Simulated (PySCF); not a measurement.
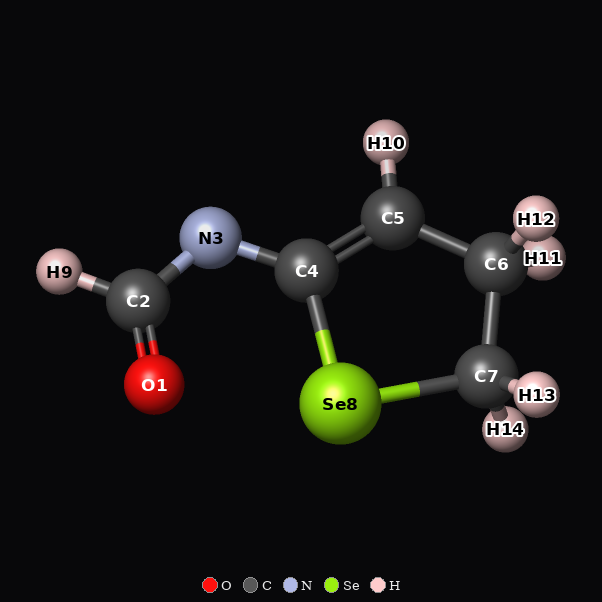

State: neutral, doublet. The geometry was computed by an optimisation with GFN2-xTB. No frequency run is at hand to confirm it as a minimum. Method: UKS B3LYP, def2-TZVP-core on Se, pcH-1 on C H N O, non-relativistic (PySCF 2.14.0).

Give the isotropic hyperfine couplings (Fermi-contact term alone) of O1, C2, N3, C4, C5, C6, C7, H9, H10, H11, H12, H13, H14.

| atom | isotope | a_iso (MHz) |
| --- | --- | --- |
| O1 | 17O | −9.6 |
| C2 | 13C | −13.2 |
| N3 | 14N | 6.0 |
| C4 | 13C | −36.2 |
| C5 | 13C | 51.2 |
| C6 | 13C | −21.5 |
| C7 | 13C | −2.3 |
| H9 | 1H | 1.9 |
| H10 | 1H | −40.9 |
| H11 | 1H | 67.3 |
| H12 | 1H | 112.1 |
| H13 | 1H | 8.8 |
| H14 | 1H | 24.1 |

The geometry is semi-empirical. Around Se such bond lengths and angles can be off by a tenth of an ångström or more and by several degrees, and values that hang on the shape move with them.

The PySCF run behind this (14 atoms in its input) needed 3.3 min of wall time on one thread of Arm Neoverse V2, with a peak memory of 1.3 GiB. The host was shared, so the time is rough.
